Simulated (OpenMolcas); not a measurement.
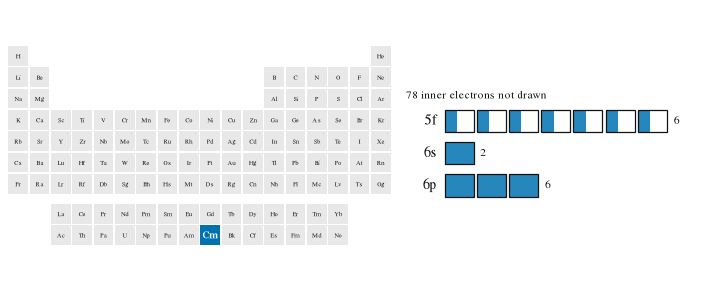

Left, the place of curium in the periodic table; right, the outer shells of the leading configuration of the lowest level: a box for each of the 2l + 1 orbitals, shaded by the share of the shell that is filled, with the electron count at the right.

## Cm⁴⁺ complex: multiconfigurational calculation (part 1 of 2)

Cm⁴⁺ with 2 ligands (I; linear, 2.72 Å), with no charges around it. Computed at this level: state-averaged CASSCF, active space 6 electrons in the shell 5f, basis ANO-RCC-VDZP on the metal and ANO-RCC-VDZP on the ligands, DKH2 scalar Hamiltonian, spin-orbit coupling by RASSI with atomic mean-field integrals (OpenMolcas).

**Key numbers**

| quantity | value |
| --- | --- |
| outcome | converged |
| energy of the lowest spin-free term | −45412.19143 hartree |
| energy of the lowest spin-orbit level | −45412.24061 hartree |
| largest spread among components of a term | 0.0 cm⁻¹ |
| hardware | 1 thread of Arm Neoverse V1, 24 GiB of memory available, shared host |
| wall time | 2.6 min |
| peak memory | 1 GiB |

**Remarks**

Without dynamic correlation the splittings between terms come out too large, often by 20 to 50 %. Caveats: high states of lower spin cut, order of 5f levels may be wrong; covalent bonds, ligand orbitals missing from the active space; distances are set from ionic radii, not optimised; spin-free states above about 43,000 cm⁻¹ are left out of the spin-orbit step.

**Input**
```
&GATEWAY
Coord
3

Cm 0.0 0.0 0.0
I 0.000000 0.000000 2.720000
I 0.000000 0.000000 -2.720000
Basis=Cm.ANO-RCC-VDZP,I.ANO-RCC-VDZP
Group=XYZ
NoMove
AngMom=0.0 0.0 0.0
AMFI
RICD
&SEWARD
&RASSCF
FileOrb=start.orb
Symmetry=1
Spin=7
nActEl=6 0 0
Inactive=48 49
Ras2=0 7
CIRoot=7 7 1
SDav=7
CIMx=300
Iter=150 100
PrWF=0.3
OrbListing=Nothing
MaxOrb=0
LevShft=1.0
>>> COPY $Project.JobIph JOB001
&RASSCF
FileOrb=start.orb
Symmetry=1
Spin=5
nActEl=6 0 0
Inactive=48 49
Ras2=0 7
CIRoot=140 140 1
SDav=140
CIMx=300
Iter=150 100
PrWF=0.3
OrbListing=Nothing
MaxOrb=0
CIOnly
LevShft=1.0
>>> COPY $Project.JobIph JOB002
&RASSCF
FileOrb=start.orb
Symmetry=1
Spin=3
nActEl=6 0 0
Inactive=48 49
Ras2=0 7
CIRoot=162 162 1
SDav=588
CIMx=300
Iter=150 100
PrWF=0.3
OrbListing=Nothing
MaxOrb=0
CIOnly
LevShft=1.0
>>> COPY $Project.JobIph JOB003
&RASSCF
FileOrb=start.orb
Symmetry=1
Spin=1
nActEl=6 0 0
Inactive=48 49
Ras2=0 7
CIRoot=162 162 1
SDav=490
CIMx=300
Iter=150 100
PrWF=0.3
OrbListing=Nothing
MaxOrb=0
CIOnly
LevShft=1.0
>>> COPY $Project.JobIph JOB004
&RASSI
NrOfJobIphs=4 7 85 75 2
1 2 3 4 5 6 7
1 2 3 4 5 6 7 8 9 10 11 12 13 14 15 16 17 18 19 20 21 22 23 24 25 26 27
28 29 30 31 32 33 34 35 36 37 38 39 40 41 42 43 44 45 46 47 48 49 50 51
52 53 54 55 56 57 58 59 60 61 62 63 64 65 66 67 68 69 70 71 72 73 74 75
76 77 78 79 80 81 82 83 84 85
1 2 3 4 5 6 7 8 9 10 11 12 13 14 15 16 17 18 19 20 21 22 23 24 25 26 27
28 29 30 31 32 33 34 35 36 37 38 39 40 41 42 43 44 45 46 47 48 49 50 51
52 53 54 55 56 57 58 59 60 61 62 63 64 65 66 67 68 69 70 71 72 73 74 75
1 2
IphNames
JOB001
JOB002
JOB003
JOB004
EJob
SpinOrbit
DIPRint=1.0
SOCoupling=1000.0
Subsets=2
Property=9
'ANGMOM' 1 'ANGMOM' 2 'ANGMOM' 3 'MLTPL  1' 1 'MLTPL  1' 2 'MLTPL  1' 3
'AMFI' 1 'AMFI' 2 'AMFI' 3
SOProperty=3
'ANGMOM' 1 'ANGMOM' 2 'ANGMOM' 3
```

The file start.orb holds starting orbitals from an earlier step. A driver script formed the levels outside the program, from RASSI's spin-orbit matrix and the active-space energies, averaged over the components of each term or state.

Run as:
```bash
OMP_NUM_THREADS=1 MOLCAS_MEM=2457 MOLCAS_PROJECT=a pymolcas a.inp > a.log  # once for each step of the input, in one work folder
```

**Output (extracts)**
```
--- SEWARD ---
Basis set label: CM.ANO-RCC...8S7P5D3F1G.

      Electronic valence basis set:
      ------------------
      Associated Effective Charge  96.000000 au
      Associated Actual Charge     96.000000 au
      Nuclear Model: Point charge

      Shell  nPrim  nBasis  Cartesian Spherical Contaminant
         s      26       8        X
         p      23       7        X
         d      17       5                 X
         f      13       3                 X
         g       5       1                 X
                  Relativistic Douglas-Kroll-Hess integrals:
                    - DKH order of Hamiltonian: 2
                    - DKH order of Properties : 0
                  Atomic mean-field integrals
--- RASSCF ---
Wave function specifications:
      -----------------------------

      Number of closed shell electrons         194
      Number of electrons in active shells       6
      Max number of holes in RAS1 space          0
      Max nr of electrons in RAS3 space          0
      Number of inactive orbitals               97
      Number of active orbitals                  7
      Number of secondary orbitals              66
      Spin quantum number                      3.0
      State symmetry                             1
Orbital specifications:
      -----------------------

      Symmetry species                           1   2
                                                ag  au
      Frozen orbitals                            0   0
      Inactive orbitals                         48  49
      Active orbitals                            0   7
      RAS1 orbitals                              0   0
      RAS2 orbitals                              0   7
      RAS3 orbitals                              0   0
      Secondary orbitals                        37  29
      Deleted orbitals                           0   0
      Number of basis functions                 85  85
      Number of CSFs                             7
      Number of root(s) required                 7
      Iter CI   SX   CI       RASSCF       Energy    max ROT     max BLB   max BLB  Level Ln srch  Step   QN
          iter iter root      energy       change     param      element    value   shift minimum  type update
 Nr of preliminary CI iterations:   1
      Total energies have been shifted. Add               -45000.00 au
        1   1    9    0  -411.29639914    0.00E+00  -6.97E-02   21  63 1  3.41E-01*  1.73   0.00    SX    NO
        2   1    9    0  -411.75226255   -4.56E-01*  6.44E-02   38  63 1  2.58E-01*  1.41   0.00    SX    NO
        3   1    8    0  -411.93723569   -1.85E-01* -5.98E-02   30  61 1 -1.86E-01*  1.29   0.00    SX    NO
        4   1    9    0  -412.04099129   -1.04E-01* -5.06E-02   30  61 1 -1.53E-01*  1.20   0.00    SX    NO
        5   1    9    0  -412.09889803   -5.79E-02*  5.67E-02   30  61 1 -1.17E-01*  1.13   2.50    LS   YES
        6   1    9    0  -412.13767270   -3.88E-02* -4.85E-02   30  61 1 -6.33E-02*  1.05   1.65    QN   YES
        7   1    9    0  -412.15346086   -1.58E-02* -2.41E-02   38  63 1 -3.73E-02*  1.00   1.35    QN   YES
        8   1    9    0  -412.15886777   -5.41E-03* -1.99E-02   38  63 1 -3.71E-02*  0.99   1.77    QN   YES
        9   1    8    0  -412.16196725   -3.10E-03*  1.50E-02   38  63 1 -2.31E-02*  0.99   1.45    QN   YES
       10   1    8    0  -412.16288678   -9.20E-04* -1.08E-02   38  63 1 -1.13E-02*  0.99   1.54    QN   YES
        ...
       22   1    6    0  -412.16344636   -1.19E-07* -1.31E-04   39  66 2 -1.16E-04*  0.99   1.48    QN   YES
       23   1    5    0  -412.16344640   -4.11E-08* -3.75E-05   39  66 2 -5.33E-05   0.99   1.46    QN   YES
       24   1    5    0  -412.16344641   -1.16E-08* -1.48E-05   26  60 1  2.43E-05   0.99   1.34    QN   YES
       25   1    4    0  -412.16344641   -2.71E-09   6.33E-06   26  60 1  1.25E-05   0.99   1.26    QN   YES
      Convergence after 25 iterations
       26   1    4    0  -412.16344641   -5.09E-10   6.33E-06   38  63 1  6.24E-06   0.99   1.26    QN   YES
      Natural orbitals and occupation numbers for root  1
      sym 2:   1.000000   1.000000   1.000000   0.000000   1.000000   1.000000   1.000000
      Natural orbitals and occupation numbers for root  2
      sym 2:   1.000000   1.000000  -0.000000   1.000000   1.000000   1.000000   1.000000
      Natural orbitals and occupation numbers for root  3
      sym 2:   1.000000   1.000000   1.000000   1.000000   0.000000   1.000000   1.000000
::    RASSCF root number  1 Total energy: -45412.19142758
::    RASSCF root number  2 Total energy: -45412.17239479
::    RASSCF root number  3 Total energy: -45412.17239479
::    RASSCF root number  4 Total energy: -45412.15614289
::    RASSCF root number  5 Total energy: -45412.15614289
::    RASSCF root number  6 Total energy: -45412.14781097
::    RASSCF root number  7 Total energy: -45412.14781097
--- RASSCF ---
Wave function specifications:
      -----------------------------

      Number of closed shell electrons         194
      Number of electrons in active shells       6
      Max number of holes in RAS1 space          0
      Max nr of electrons in RAS3 space          0
      Number of inactive orbitals               97
      Number of active orbitals                  7
      Number of secondary orbitals              66
      Spin quantum number                      2.0
      State symmetry                             1
Orbital specifications:
      -----------------------

      Symmetry species                           1   2
                                                ag  au
      Frozen orbitals                            0   0
      Inactive orbitals                         48  49
      Active orbitals                            0   7
      RAS1 orbitals                              0   0
      RAS2 orbitals                              0   7
      RAS3 orbitals                              0   0
      Secondary orbitals                        37  29
      Deleted orbitals                           0   0
      Number of basis functions                 85  85
      Number of CSFs                           140
      Number of root(s) required               140
      Iter CI   SX   CI       RASSCF       Energy    max ROT     max BLB   max BLB  Level Ln srch  Step   QN
          iter iter root      energy       change     param      element    value   shift minimum  type update
 Nr of preliminary CI iterations:   1
        1   1    0    0-45411.99784513    0.00E+00   0.00E+00   56  63 2 -1.30E-02*  0.00   0.00    SX    NO
      Natural orbitals and occupation numbers for root  1
      sym 2:   0.987154   0.945974   1.005625   0.506450   0.805600   0.874598   0.874599
      Natural orbitals and occupation numbers for root  2
      sym 2:   1.005625   0.945974   0.805600   0.506450   0.987154   0.874599   0.874598
      Natural orbitals and occupation numbers for root  3
      sym 2:   0.996684   0.932672   0.992704   0.155879   0.992704   0.932672   0.996684
::    RASSCF root number  1 Total energy: -45412.08717813
::    RASSCF root number  2 Total energy: -45412.08717813
::    RASSCF root number  3 Total energy: -45412.08495467
::    RASSCF root number  4 Total energy: -45412.08144904
::    RASSCF root number  5 Total energy: -45412.08144904
::    RASSCF root number  6 Total energy: -45412.08072955
::    RASSCF root number  7 Total energy: -45412.08072955
::    RASSCF root number  8 Total energy: -45412.07819070
::    RASSCF root number  9 Total energy: -45412.07819070
::    RASSCF root number 10 Total energy: -45412.07762040
::    RASSCF root number 11 Total energy: -45412.07762040
::    RASSCF root number 12 Total energy: -45412.07683163
::    RASSCF root number 13 Total energy: -45412.07683163
::    RASSCF root number 14 Total energy: -45412.07503624
::    RASSCF root number 15 Total energy: -45412.07503624
::    RASSCF root number 16 Total energy: -45412.07418841
::    RASSCF root number 17 Total energy: -45412.07418841
::    RASSCF root number 18 Total energy: -45412.07144906
::    RASSCF root number 19 Total energy: -45412.07144906
::    RASSCF root number 20 Total energy: -45412.06983747
::    RASSCF root number 21 Total energy: -45412.06690356
::    RASSCF root number 22 Total energy: -45412.06690356
::    RASSCF root number 23 Total energy: -45412.06604961
::    RASSCF root number 24 Total energy: -45412.06467729
::    RASSCF root number 25 Total energy: -45412.06467729
::    RASSCF root number 26 Total energy: -45412.06335315
::    RASSCF root number 27 Total energy: -45412.06335315
::    RASSCF root number 28 Total energy: -45412.06223604
::    RASSCF root number 29 Total energy: -45412.06223604
::    RASSCF root number 30 Total energy: -45412.06213765
--- RASSCF ---
Wave function specifications:
      -----------------------------

      Number of closed shell electrons         194
      Number of electrons in active shells       6
      Max number of holes in RAS1 space          0
      Max nr of electrons in RAS3 space          0
      Number of inactive orbitals               97
      Number of active orbitals                  7
      Number of secondary orbitals              66
      Spin quantum number                      1.0
      State symmetry                             1
Orbital specifications:
      -----------------------

      Symmetry species                           1   2
                                                ag  au
      Frozen orbitals                            0   0
      Inactive orbitals                         48  49
      Active orbitals                            0   7
      RAS1 orbitals                              0   0
      RAS2 orbitals                              0   7
      RAS3 orbitals                              0   0
      Secondary orbitals                        37  29
      Deleted orbitals                           0   0
      Number of basis functions                 85  85
      Number of CSFs                           588
      Number of root(s) required               162
      Iter CI   SX   CI       RASSCF       Energy    max ROT     max BLB   max BLB  Level Ln srch  Step   QN
          iter iter root      energy       change     param      element    value   shift minimum  type update
 Nr of preliminary CI iterations:   1
        1   1    0    0-45411.99403304    0.00E+00   0.00E+00   38  54 1 -2.01E-02*  0.00   0.00    SX    NO
      Natural orbitals and occupation numbers for root  1
      sym 2:   1.000000   0.947597   1.000000   0.104806   1.000000   0.947597   1.000000
      Natural orbitals and occupation numbers for root  2
      sym 2:   1.000000   0.947597   1.000000   0.104806   1.000000   0.947597   1.000000
      Natural orbitals and occupation numbers for root  3
      sym 2:   0.982562   0.938934   1.004019   0.148970   1.004019   0.938934   0.982562
::    RASSCF root number  1 Total energy: -45412.02505247
::    RASSCF root number  2 Total energy: -45412.02505247
::    RASSCF root number  3 Total energy: -45412.02102046
::    RASSCF root number  4 Total energy: -45412.02102046
::    RASSCF root number  5 Total energy: -45412.02046308
::    RASSCF root number  6 Total energy: -45412.02046308
::    RASSCF root number  7 Total energy: -45412.01737224
::    RASSCF root number  8 Total energy: -45412.01737224
::    RASSCF root number  9 Total energy: -45412.01433786
::    RASSCF root number 10 Total energy: -45412.01433786
::    RASSCF root number 11 Total energy: -45412.01411390
::    RASSCF root number 12 Total energy: -45412.01411390
::    RASSCF root number 13 Total energy: -45412.01396733
::    RASSCF root number 14 Total energy: -45412.01123221
::    RASSCF root number 15 Total energy: -45412.01123221
::    RASSCF root number 16 Total energy: -45412.01100574
::    RASSCF root number 17 Total energy: -45412.01100574
::    RASSCF root number 18 Total energy: -45412.01082549
::    RASSCF root number 19 Total energy: -45412.01082549
::    RASSCF root number 20 Total energy: -45412.01021308
::    RASSCF root number 21 Total energy: -45412.01021308
::    RASSCF root number 22 Total energy: -45412.01015937
::    RASSCF root number 23 Total energy: -45412.01015937
::    RASSCF root number 24 Total energy: -45412.00979985
::    RASSCF root number 25 Total energy: -45412.00979985
::    RASSCF root number 26 Total energy: -45412.00911918
::    RASSCF root number 27 Total energy: -45412.00791107
::    RASSCF root number 28 Total energy: -45412.00791107
::    RASSCF root number 29 Total energy: -45412.00784212
::    RASSCF root number 30 Total energy: -45412.00784212
--- RASSCF ---
Wave function specifications:
      -----------------------------

      Number of closed shell electrons         194
      Number of electrons in active shells       6
      Max number of holes in RAS1 space          0
      Max nr of electrons in RAS3 space          0
      Number of inactive orbitals               97
      Number of active orbitals                  7
      Number of secondary orbitals              66
      Spin quantum number                      0.0
      State symmetry                             1
Orbital specifications:
      -----------------------

      Symmetry species                           1   2
                                                ag  au
      Frozen orbitals                            0   0
      Inactive orbitals                         48  49
      Active orbitals                            0   7
      RAS1 orbitals                              0   0
      RAS2 orbitals                              0   7
      RAS3 orbitals                              0   0
      Secondary orbitals                        37  29
      Deleted orbitals                           0   0
      Number of basis functions                 85  85
      Number of CSFs                           490
      Number of root(s) required               162
      Iter CI   SX   CI       RASSCF       Energy    max ROT     max BLB   max BLB  Level Ln srch  Step   QN
          iter iter root      energy       change     param      element    value   shift minimum  type update
 Nr of preliminary CI iterations:   1
        1   1    0    0-45411.95362074    0.00E+00   0.00E+00   51  58 2 -2.17E-02*  0.00   0.00    SX    NO
      Natural orbitals and occupation numbers for root  1
      sym 2:   1.000000   1.000000   1.000000   0.000000   1.000000   1.000000   1.000000
      Natural orbitals and occupation numbers for root  2
      sym 2:   1.000000   1.000000   1.000000   0.000000   1.000000   1.000000   1.000000
      Natural orbitals and occupation numbers for root  3
      sym 2:   1.000000   1.000000   0.500000   1.000000   0.500000   1.000000   1.000000
::    RASSCF root number  1 Total energy: -45412.00047483
::    RASSCF root number  2 Total energy: -45412.00047483
::    RASSCF root number  3 Total energy: -45411.98625200
::    RASSCF root number  4 Total energy: -45411.98625200
::    RASSCF root number  5 Total energy: -45411.98174373
::    RASSCF root number  6 Total energy: -45411.98174373
::    RASSCF root number  7 Total energy: -45411.98130144
::    RASSCF root number  8 Total energy: -45411.98130144
::    RASSCF root number  9 Total energy: -45411.98102442
::    RASSCF root number 10 Total energy: -45411.98102442
::    RASSCF root number 11 Total energy: -45411.98090940
::    RASSCF root number 12 Total energy: -45411.98090940
::    RASSCF root number 13 Total energy: -45411.98052355
::    RASSCF root number 14 Total energy: -45411.98052355
::    RASSCF root number 15 Total energy: -45411.98051651
::    RASSCF root number 16 Total energy: -45411.98034518
::    RASSCF root number 17 Total energy: -45411.98034518
::    RASSCF root number 18 Total energy: -45411.97908657
::    RASSCF root number 19 Total energy: -45411.97908657
::    RASSCF root number 20 Total energy: -45411.97679727
::    RASSCF root number 21 Total energy: -45411.97679727
::    RASSCF root number 22 Total energy: -45411.97663973
::    RASSCF root number 23 Total energy: -45411.97663973
::    RASSCF root number 24 Total energy: -45411.97651193
::    RASSCF root number 25 Total energy: -45411.97651193
::    RASSCF root number 26 Total energy: -45411.97579072
::    RASSCF root number 27 Total energy: -45411.97579072
::    RASSCF root number 28 Total energy: -45411.97538242
::    RASSCF root number 29 Total energy: -45411.97538242
::    RASSCF root number 30 Total energy: -45411.97522963
```

(Continued in part 2.)
